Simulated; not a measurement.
# Single-point calculation, with input and output: SnSiH₆O

System: SnSiH₆O, multiplicity 3.
Method: CCSD/def2-SVP, UHF, core potentials def2-SVP.

The geometry is that of the parent species in another charge or spin state. The geometry comes from this level: PBE0-D4/def2-TZVP.

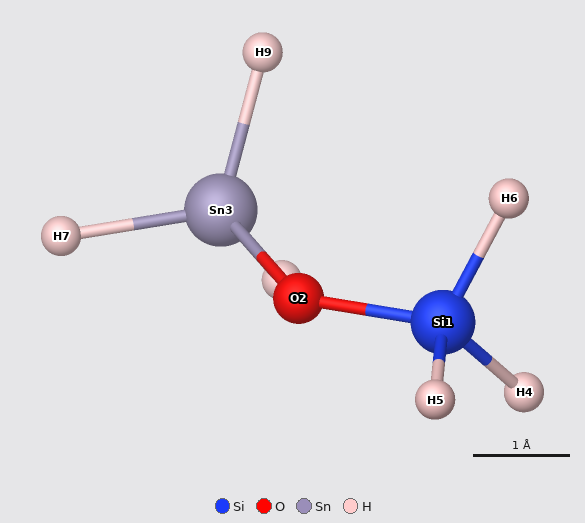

*The input geometry (ball-and-stick view, seen at a tilt; atoms are numbered from 1 in the order of the input). Sticks mark near contacts.*

Bond lengths as drawn: H–Si 1.49 Å, H–Sn 1.70 Å, O–Si 1.63 Å and O–Sn 1.96 Å.

## Input file
```yaml
crystal:
  periodic: [false, false, false]
  atoms:
    - {symbol: Si, position_ang: [-0.707500, 1.106300, -0.961800]}
    - {symbol: O, position_ang: [0.549600, 0.232700, -0.411000]}
    - {symbol: Sn, position_ang: [0.837100, -1.145700, 0.956400]}
    - {symbol: H, position_ang: [-1.786000, 0.228100, -1.502000]}
    - {symbol: H, position_ang: [-0.233000, 2.004100, -2.046400]}
    - {symbol: H, position_ang: [-1.309600, 1.937400, 0.121200]}
    - {symbol: H, position_ang: [2.493700, -1.499800, 0.829900]}
    - {symbol: H, position_ang: [-0.166000, -2.460900, 0.544700]}
    - {symbol: H, position_ang: [0.410100, -0.448400, 2.452000]}
basis:
  gaussian:
    orbitals: def2-SVP
scf:
  omitted_lower_state_checks: [cluster_reference, increment]
magnetization:
  spin_polarized: true
  initial_magnetization: 2
accuracy: high
correlation:
  method: ccsd
  frozen_orbitals: {H: 0, O: 1, Si: 5, Sn: 4}
```

Command:
```bash
dft run in.yaml --threads 1 --pin off --max-ram 3480MiB --events-out events.jsonl --progress --plain --runs-dir runs
```

## The program's output
```
Functional definition: HF
  name "HF"
  exchange = exact_x
  correlation = 0
these checks for a lower state are left out or cut short: cluster_reference, increment
2073 factors; integrals over basis functions are off by at most 8.6e-9 eV
mean field evaluation 1: about -15784.6218 eV, gradient 2.5e1 eV
mean field evaluation 2: about -15784.7475 eV, gradient 2.5e1 eV
mean field evaluation 4: about -15788.8953 eV, gradient 4.9e0 eV
mean field evaluation 8: about -15790.1146 eV, gradient 1.0e0 eV
mean field evaluation 16: about -15790.1374 eV, gradient 1.7e-6 eV
mean field evaluation 32: about -15790.1345 eV, gradient 7.9e-2 eV
mean field evaluation 64: about -15785.6314 eV, gradient 1.6e1 eV
mean field evaluation 96: about -15785.8454 eV, gradient 2.8e1 eV
mean field -15790.13743243 eV, -580.2768477023 hartree, gradient 4.4e-8 eV, S^2 2.013650; 7 other end points of the search recorded, 0 dependent functions left out
10 core orbitals not correlated: weight in the atoms' cores, before any rotation towards them, 1.000 or more for the frozen orbitals, at most 0.000 for the correlated occupied ones
reference -15790.13743243 eV, -580.2768477023 hartree; 16, 14 occupied and 62, 64 virtual orbitals, 2073 factors
second order -10.17112858 eV of doubles, -0.00000000 eV of singles
cycle   1  -11.19825874 eV  change    -1.0e0 eV  update   1.1e-1
cycle   2  -11.69177217 eV  change   -4.9e-1 eV  update   4.2e-2
cycle   3  -11.79367477 eV  change   -1.0e-1 eV  update   3.6e-2
cycle   4  -11.83420959 eV  change   -4.1e-2 eV  update   2.5e-2
cycle   5  -11.85345020 eV  change   -1.9e-2 eV  update   1.5e-2
cycle   6  -11.86909578 eV  change   -1.6e-2 eV  update   6.8e-3
cycle   7  -11.87248635 eV  change   -3.4e-3 eV  update   3.5e-3
cycle   8  -11.87611605 eV  change   -3.6e-3 eV  update   2.3e-3
cycle   9  -11.87599614 eV  change    1.2e-4 eV  update   1.5e-3
cycle  10  -11.87651879 eV  change   -5.2e-4 eV  update   9.4e-4
cycle  11  -11.87674354 eV  change   -2.2e-4 eV  update   5.3e-4
cycle  12  -11.87682161 eV  change   -7.8e-5 eV  update   2.7e-4
cycle  13  -11.87674412 eV  change    7.7e-5 eV  update   1.3e-4
cycle  14  -11.87663021 eV  change    1.1e-4 eV  update   4.6e-5
cycle  15  -11.87660300 eV  change    2.7e-5 eV  update   1.9e-5
cycle  16  -11.87660892 eV  change   -5.9e-6 eV  update   9.8e-6
cycle  17  -11.87661440 eV  change   -5.5e-6 eV  update   5.0e-6
cycle  18  -11.87661527 eV  change   -8.7e-7 eV  update   2.6e-6
cycle  19  -11.87661380 eV  change    1.5e-6 eV  update   1.2e-6
cycle  20  -11.87661302 eV  change    7.9e-7 eV  update   6.7e-7
cycle  21  -11.87661301 eV  change    4.0e-9 eV  update   4.4e-7
cycle  22  -11.87661289 eV  change    1.2e-7 eV  update   2.7e-7
cycle  23  -11.87661272 eV  change    1.7e-7 eV  update   2.0e-7
cycle  24  -11.87661262 eV  change    1.0e-7 eV  update   1.7e-7
cycle  25  -11.87661257 eV  change    4.9e-8 eV  update   1.6e-7
cycle  26  -11.87661267 eV  change   -9.5e-8 eV  update   1.8e-7
cycle  27  -11.87661266 eV  change    3.2e-9 eV  update   1.5e-7
cycle  28  -11.87661264 eV  change    2.3e-8 eV  update   1.4e-7
cycle  29  -11.87661265 eV  change   -4.8e-9 eV  update   1.3e-7
cycle  30  -11.87661269 eV  change   -4.3e-8 eV  update   1.1e-7
cycle  31  -11.87661275 eV  change   -6.0e-8 eV  update   7.8e-8
cycle  32  -11.87661274 eV  change    1.1e-8 eV  update   4.4e-8
cycle  33  -11.87661272 eV  change    1.5e-8 eV  update   2.5e-8
cycle  34  -11.87661272 eV  change    8.2e-9 eV  update   1.3e-8
cycle  35  -11.87661271 eV  change    9.5e-9 eV  update   8.2e-9
cycle  36  -11.87661270 eV  change    6.2e-9 eV  update   4.6e-9
cycle  37  -11.87661270 eV  change    3.7e-9 eV  update   3.0e-9
cycle  38  -11.87661270 eV  change   2.7e-10 eV  update   1.6e-9
Total energy: -15802.01404513 eV, -580.7133051687 hartree
Checks for a lower state left out: cluster_reference, increment
```

## Key numbers

| quantity | value |
| --- | --- |
| outcome | converged |
| total energy | −580.713305 hartree |
| SCF energy | −580.276848 hartree |
| MP2 energy | −580.650630 hartree |
| CCSD energy | −580.713305 hartree |
| correlation energy | −0.436457 hartree |
| basis functions | 88 |
| T1 diagnostic | 0.035 |
| ⟨S²⟩ | 2.014 |
| SCF solution under orbital rotations | stable |
| hardware | 1 thread of Intel Xeon (Granite Rapids), 32 GiB of memory available, shared host |
| wall time | 66 s |
| peak memory | 1 GiB |
